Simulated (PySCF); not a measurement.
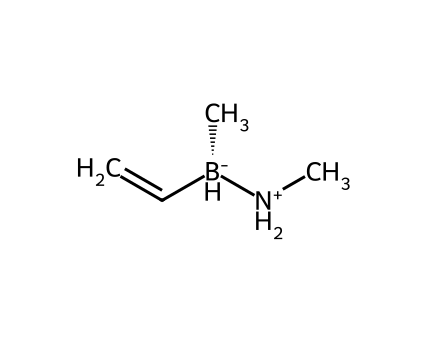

Transcribe the drawing into SMILES.

C=C[B@H-](C)[NH2+]C

Give the formula, hydrogens included.

C4H12BN.

An optimisation with GFN2-xTB gave a structure of which point group?

C1.

More results for the same structure follow; atom numbers are the same in all pictures, views and colours differ. Computed geometry: GFN2-xTB optimisation. No frequency run is at hand to confirm it as a minimum.

**Geometry**

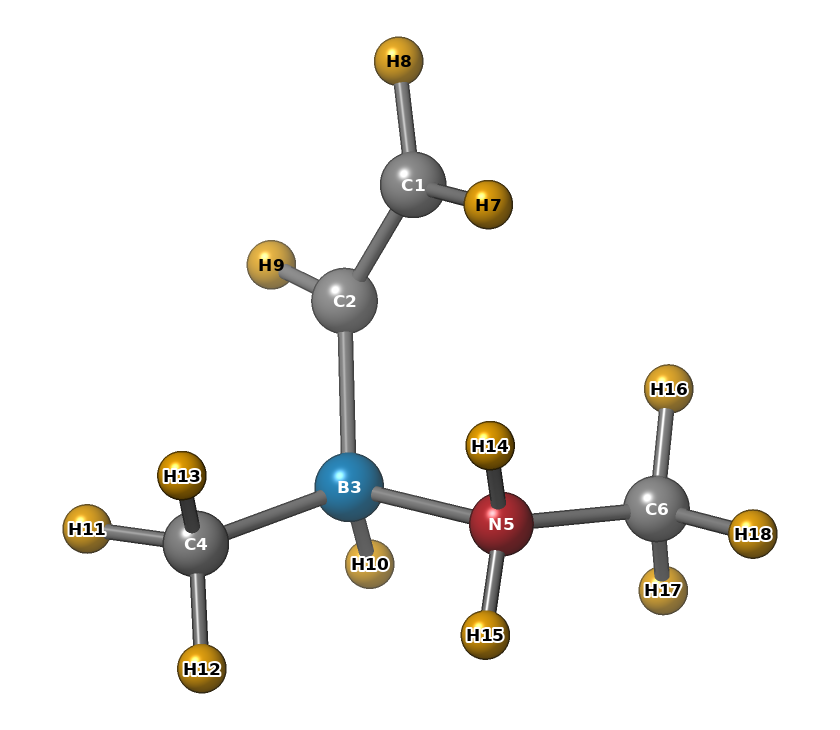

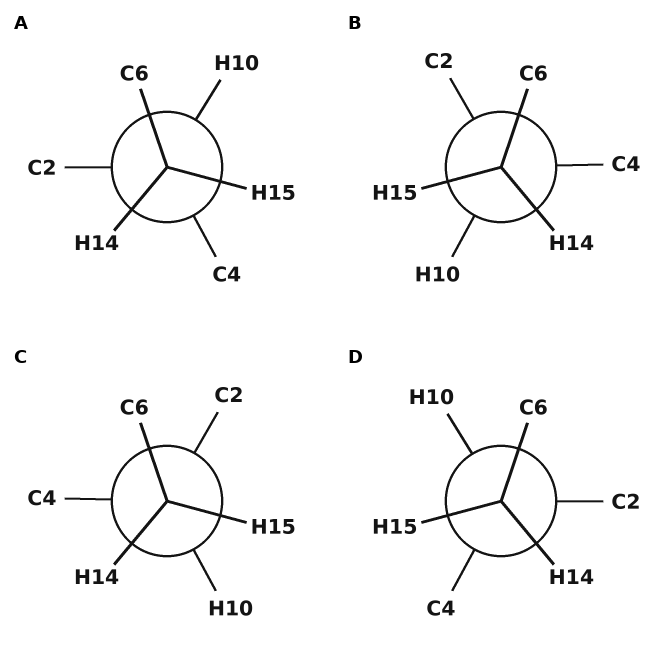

Depth is shown by fading: the farther an atom, the more it takes the colour of the background. Bonds that would overlap in a projection are set slightly apart. No frequency run is at hand to confirm it as a minimum.

Which Newman projection shows the view along N5–B3, with N5 in front?

A. The torsion angle C6–N5–B3–C4 is 170°, antiperiplanar (anti).

**Spin–spin coupling**

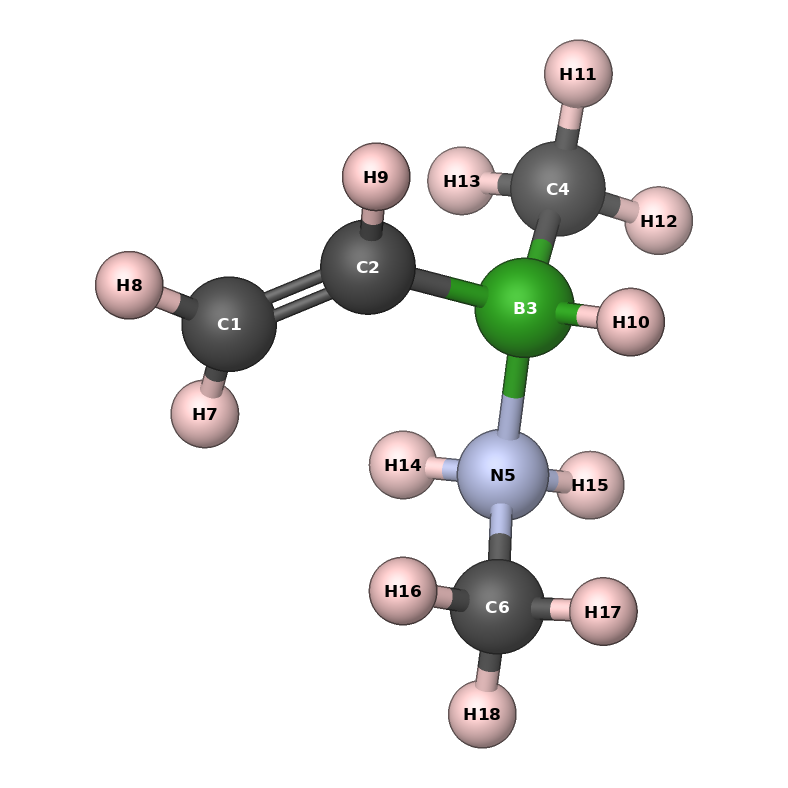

No frequency run is at hand to confirm it as a minimum. Method: B3LYP/pcJ-1 indirect spin-spin coupling, non-relativistic, gas phase (PySCF 2.14.0). Isotopes: 11B, 13C, 1H, 15N.

Give the spin–spin coupling constants of these pairs, with the number of bonds between them: B3/H10, C1/B3, B3/H12, B3/H16, B3/H17, N5/H12.

```tsv
pair	bonds apart	J (Hz)
B3, H10	1	108.8
C1, B3	2	−0.9
B3, H12	2	−4.6
B3, H16	3	1.0
B3, H17	3	1.5
N5, H12	3	−1.3
```

**Dipole moment**

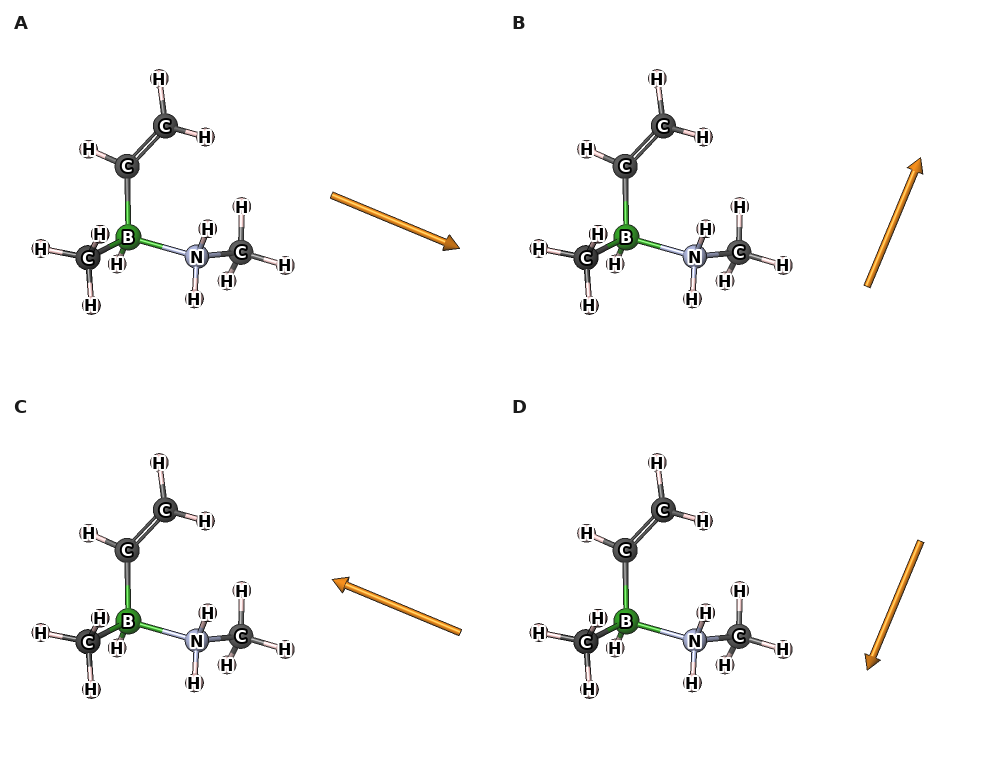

The same molecule four times, each with an arrow. No frequency run is at hand to confirm it as a minimum. Level of theory: B3LYP/pcJ-1, gas phase (PySCF 2.14.0).

Which arrow points along the dipole moment, from the negative to the positive end?

A. The dipole moment is 4.53 D.

**Quadrupole coupling**

No frequency run is at hand to confirm it as a minimum. Electric field gradients from the ground-state density, B3LYP/pcJ-1 (PySCF 2.14.0), non-relativistic apart from any core potentials.

Give the largest field-gradient component, the quadrupole coupling constant and the asymmetry for 11B at B3 (Q = 40.59 mb), 14N at N5 (Q = 20.44 mb).

| atom | V_zz (a.u.) | e²qQ/h (MHz) | η |
| --- | --- | --- | --- |
| B3 | 0.254 | 2.42 | 0.07 |
| N5 | −0.590 | −2.83 | 0.15 |

The geometry is semi-empirical. Around B such bond lengths and angles can be off by a tenth of an ångström or more and by several degrees, and values that hang on the shape move with them.

The B3LYP/pcJ-1 indirect spin-spin coupling run behind this (18 atoms in its input) needed 3.2 min on one thread of Arm Neoverse V1, with a peak memory of 1.1 GiB. The host was shared, so the time is rough.
